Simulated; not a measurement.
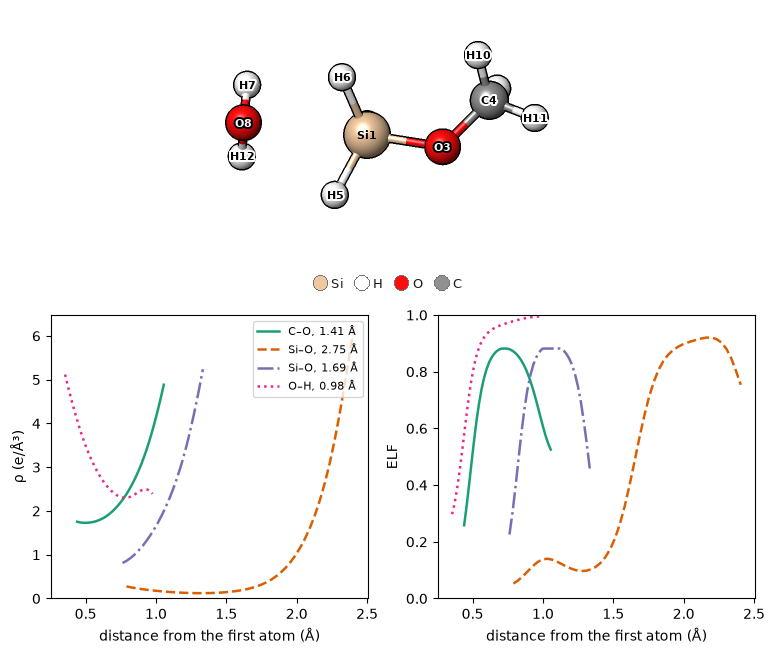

*CH6OSi···H2O. Total electron density and ELF along straight lines between neighbouring atoms. The curves leave out the atomic cores. The structure is drawn too.*

All numbers below come from an electronic-structure code, RKS PBE-D4/def2-SVP.

```xyz
12

Si   -0.4892    0.0999   -0.1957
H     0.7097    0.2633   -1.1036
O    -0.4297   -1.4564    0.4692
C     0.6505   -1.8737    1.2688
H    -1.7828    0.1076   -0.9425
H    -0.4231    1.1033    0.9257
H     0.2298    2.8972   -1.2285
O    -0.6784    2.5738   -1.3801
H     1.6224   -1.8615    0.7177
H     0.7797   -1.2425    2.1819
H     0.4679   -2.9162    1.6054
H    -0.6570    2.3053   -2.3181
```

**Compare the contacts.**

C–O (1.41 Å): ρ is about 2 e/Å³ halfway, with its minimum of 1.7 e/Å³ about 0.5 Å from C; the ELF peaks at about 0.90 between the atoms: a polar covalent bond.
Si1···O8 (2.75 Å): the density falls to about 0.12 e/Å³ on the way; the ELF is about 0.10 at the midpoint.
Si–O (1.69 Å): ρ is about 1 e/Å³ halfway; the ELF peaks at about 0.90 between the atoms: a polar covalent bond.
O–H (0.98 Å): ρ is about 3.6 e/Å³ halfway; the ELF climbs to about 1 towards the hydrogen, as it does in any bond to H; a covalent bond by its length.

The PBE-D4/def2-SVP relaxation behind this (12 atoms in its input) took 43 s on 2 threads of AMD EPYC 7R13 (Zen 3), with a peak memory of 0.16 GiB. The command was `dft run input.yaml --threads 2 --pin off --max-ram 3072MiB --backend cpu --events-out ev --progress --plain --runs-dir out`. The host was shared, so the time is rough. The program was a development build.
